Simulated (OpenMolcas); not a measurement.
## Single-point calculation of B₂NH₄ (part 1 of 2)

- system: B₂NH₄, multiplicity 2
- method: CASPT2/ANO-RCC-VDZP, DKH2 (OpenMolcas 26.06)

Some settings of this run were made unusual or wrong on purpose. The geometry comes from this level: PBE0-D4/def2-TZVP.

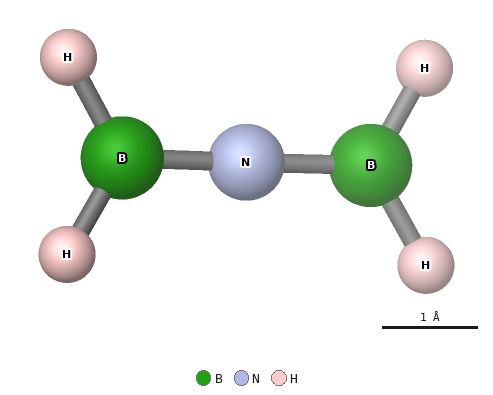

The structure as given in the input (ball-and-stick view, seen at a tilt).

The input
```
* B2H4N CASPT2
&GATEWAY
Coord = input.xyz
Basis = ANO-RCC-VDZP
Group = NoSym
&SEWARD
&RASSCF
FileOrb = $CurrDir/step2.RasOrb
Spin = 2
Nactel = 3 0 0
Inactive = 9
Ras2 = 4
OrbListing = Nothing
&CASPT2
IPEA = 3
```

File input.xyz
```
7

B     -1.116900     0.208400    -0.746200
N      0.009000    -0.016800    -0.009000
B      1.134500    -0.230000     0.732300
H     -1.409700    -0.541000    -1.640600
H     -1.814200     1.157300    -0.499400
H      1.422300     0.533400     1.616700
H      1.836300    -1.179100     0.500500
```

Launched with:
```bash
export MOLCAS_MEM=1860
pymolcas step18.input > step18.log
```

The program's output
```
--- Start Module: gateway ---

                                              &GATEWAY

                       available to each process: 1.9 GB of memory, 1 thread

++    Symmetry information:
      ---------------------

                    Character Table for C1

                             E
                    a        1  x, y, xy, Rz, z, xz, Ry, yz, Rx, I
--

++    Basis set information:
      ----------------------

      Basis set label: B.ANO-RCC...3S2P1D.

      Electronic valence basis set:
      ------------------
      Associated Effective Charge   5.000000 au
      Associated Actual Charge      5.000000 au
      Nuclear Model: Point charge

      Shell  nPrim  nBasis  Cartesian Spherical Contaminant
         s      14       3        X
         p       9       2        X
         d       5       1                 X

      Basis set label: N.ANO-RCC...3S2P1D.

      Electronic valence basis set:
      ------------------
      Associated Effective Charge   7.000000 au
      Associated Actual Charge      7.000000 au
      Nuclear Model: Point charge

      Shell  nPrim  nBasis  Cartesian Spherical Contaminant
         s      14       3        X
         p       9       2        X
         d       4       1                 X

      Basis set label: B.ANO-RCC...3S2P1D.

      Electronic valence basis set:
      ------------------
      Associated Effective Charge   5.000000 au
      Associated Actual Charge      5.000000 au
      Nuclear Model: Point charge

      Shell  nPrim  nBasis  Cartesian Spherical Contaminant
         s      14       3        X
         p       9       2        X
         d       5       1                 X

      Basis set label: H.ANO-RCC...2S1P.

      Electronic valence basis set:
      ------------------
      Associated Effective Charge   1.000000 au
      Associated Actual Charge      1.000000 au
      Nuclear Model: Point charge

      Shell  nPrim  nBasis  Cartesian Spherical Contaminant
         s       8       2        X
         p       4       1        X
--

++    Molecular structure info:
      -------------------------

                    ************************************************
                    **** Cartesian Coordinates / bohr, angstrom ****
                    ************************************************

     Center  Label                x              y              z                     x              y              z
        1      B1              -2.110635       0.393819      -1.410114             -1.116900       0.208400      -0.746200
        2      N2               0.017008      -0.031747      -0.017008              0.009000      -0.016800      -0.009000
        3      B3               2.143894      -0.434637       1.383846              1.134500      -0.230000       0.732300
        4      H4              -2.663947      -1.022342      -3.100285             -1.409700      -0.541000      -1.640600
        5      H5              -3.428341       2.186980      -0.943729             -1.814200       1.157300      -0.499400
        6      H6               2.687757       1.007980       3.055120              1.422300       0.533400       1.616700
        7      H7               3.470104      -2.228176       0.945808              1.836300      -1.179100       0.500500

                    ***************************************
                    *    InterNuclear Distances / bohr    *
                    ***************************************

               1 B1            2 N2            3 B3            4 H4            5 H5            6 H6
    1 B1       0.000000
    2 N2       2.578510        0.000000
    3 B3       5.156896        2.578441        0.000000
    4 H4       2.273399        4.204211        6.600619        0.000000
    5 H5       2.273607        4.201427        6.583334        3.941418        0.000000
    6 H6       6.583318        4.201417        2.273782        8.405472        7.401858        0.000000
    7 H7       6.600748        4.204187        2.273212        7.446575        8.405504        3.941316

               7 H7
    7 H7       0.000000

                    *******************************************
                    *    InterNuclear Distances / angstrom    *
                    *******************************************

               1 B1            2 N2            3 B3            4 H4            5 H5            6 H6
    1 B1       0.000000
    2 N2       1.364489        0.000000
    3 B3       2.728912        1.364452        0.000000
    4 H4       1.203031        2.224773        3.492897        0.000000
    5 H5       1.203141        2.223300        3.483751        2.085709        0.000000
    6 H6       3.483742        2.223294        1.203234        4.447984        3.916895        0.000000
    7 H7       3.492965        2.224760        1.202932        3.940558        4.448001        2.085654

               7 H7
    7 H7       0.000000

                    **************************************
                    *    Valence Bond Angles / degree    *
                    **************************************
                          Atom centers                 Phi
                      2 N2       1 B1       4 H4       119.98
                      2 N2       1 B1       5 H5       119.84
                      4 H4       1 B1       5 H5       120.18
                      1 B1       2 N2       3 B3       179.47
                      2 N2       3 B3       6 H6       119.83
                      2 N2       3 B3       7 H7       119.99
                      6 H6       3 B3       7 H7       120.18

           ***************************************************************
           *              Valence Dihedral Angles / degree               *
           ***************************************************************
                    Atom centers                       Phi1     Phi2     Theta
           3 B3       2 N2       1 B1       4 H4        179.47   119.98   162.37
           3 B3       2 N2       1 B1       5 H5        179.47   119.84   -17.61
           1 B1       2 N2       3 B3       6 H6        179.47   119.83    17.08
           1 B1       2 N2       3 B3       7 H7        179.47   119.99  -162.89
--

            Nuclear Potential Energy             51.50367014 au

--- Stop Module: gateway /rc=_RC_ALL_IS_WELL_ ---

--- Start Module: seward ---

                                              &SEWARD

                       available to each process: 1.9 GB of memory, 1 thread

               SEWARD will generate:
                  Multipole Moment integrals up to order  2
                  Kinetic Energy integrals
                  Nuclear Attraction integrals (point charge)
                  One-Electron Hamiltonian integrals
                  Velocity integrals
                  Relativistic Douglas-Kroll-Hess integrals:
                    - Parametrization         : EXP
                    - DKH order of Hamiltonian: 2
                    - DKH order of Properties : 0
                         - multipole moment operators
                         - electric potential operators
                         - contact operators
                  Orbital angular momentum around (  0.0167  -0.0237  -0.0143 )
                  Velocity quadrupole around (  0.0167  -0.0237  -0.0143 )
                  Atomic mean-field integrals
                  Two-Electron Repulsion integrals

                   Integrals are discarded if absolute value <: 1.00E-14
                   Integral cutoff threshold is set to       <: 1.00E-16

            Nuclear Potential Energy             51.50367014 au

      Basis set specifications :
      Symmetry species         a
      Basis functions           62

--- Stop Module: seward /rc=_RC_ALL_IS_WELL_ ---
--- Module seward spent 4 seconds ---

--- Start Module: rasscf ---

                                              &RASSCF

                       available to each process: 1.9 GB of memory, 1 thread

      Header of the ONEINT file:
      --------------------------

      OrdInt status: non-squared

      Cartesian coordinates in angstrom:
      -----------------------------------------------------
      No.  Label        X            Y            Z
      -----------------------------------------------------
       1   B1        -1.11690000   0.20840000  -0.74620000
       2   N2         0.00900000  -0.01680000  -0.00900000
       3   B3         1.13450000  -0.23000000   0.73230000
       4   H4        -1.40970000  -0.54100000  -1.64060000
       5   H5        -1.81420000   1.15730000  -0.49940000
       6   H6         1.42230000   0.53340000   1.61670000
       7   H7         1.83630000  -1.17910000   0.50050000
      -----------------------------------------------------
      Nuclear repulsion energy =   51.50367014

++    Wave function specifications:
      -----------------------------

      Number of closed shell electrons          18
      Number of electrons in active shells       3
      Max number of holes in RAS1 space          0
      Max nr of electrons in RAS3 space          0
      Number of inactive orbitals                9
      Number of active orbitals                  4
      Number of secondary orbitals              49
      Spin quantum number                      0.5
      State symmetry                             1
--

++    Orbital specifications:
      -----------------------

      Symmetry species                           1
                                                 a
      Frozen orbitals                            0
      Inactive orbitals                          9
      Active orbitals                            4
      RAS1 orbitals                              0
      RAS2 orbitals                              4
      RAS3 orbitals                              0
      Secondary orbitals                        49
      Deleted orbitals                           0
      Number of basis functions                 62
--

++    CI expansion specifications:
      ----------------------------

      Number of CSFs                            20
      Number of determinants                    24
      Number of root(s) required                 1
      Root chosen for geometry opt.              1
      CI root used                               1

      highest root included in the CI            1
      max. size of the explicit Hamiltonian     20
--

++    Optimization specifications:
      ----------------------------

      RASSCF algorithm: Conventional
      Maximum number of macro iterations       200
      Maximum number of SX iterations          100
      Threshold for RASSCF energy            1.000E-08
      Threshold for max MO rotation          1.000E-01
      Threshold for max BLB element          1.000E-04
      Level shift parameter                  5.000E-01
      Make Quasi-Newton update
--

      The MO-coefficients are taken from the file:
      step2.RasOrb
      Title: RASSCF average (pseudo-natural) orbitals

      Total molecular charge    0.00

      ************************************************************************************************************************
      *                                            Wave function control section                                             *
      ************************************************************************************************************************

                                         RASSCF iterations: Energy and convergence statistics
                                         ----------------------------------------------------
```

Cost: the OpenMolcas run behind this (7 atoms in its input) needed 6.3 s of wall time on one thread of Intel Xeon Platinum 8488C (Sapphire Rapids). The host was shared with other jobs.
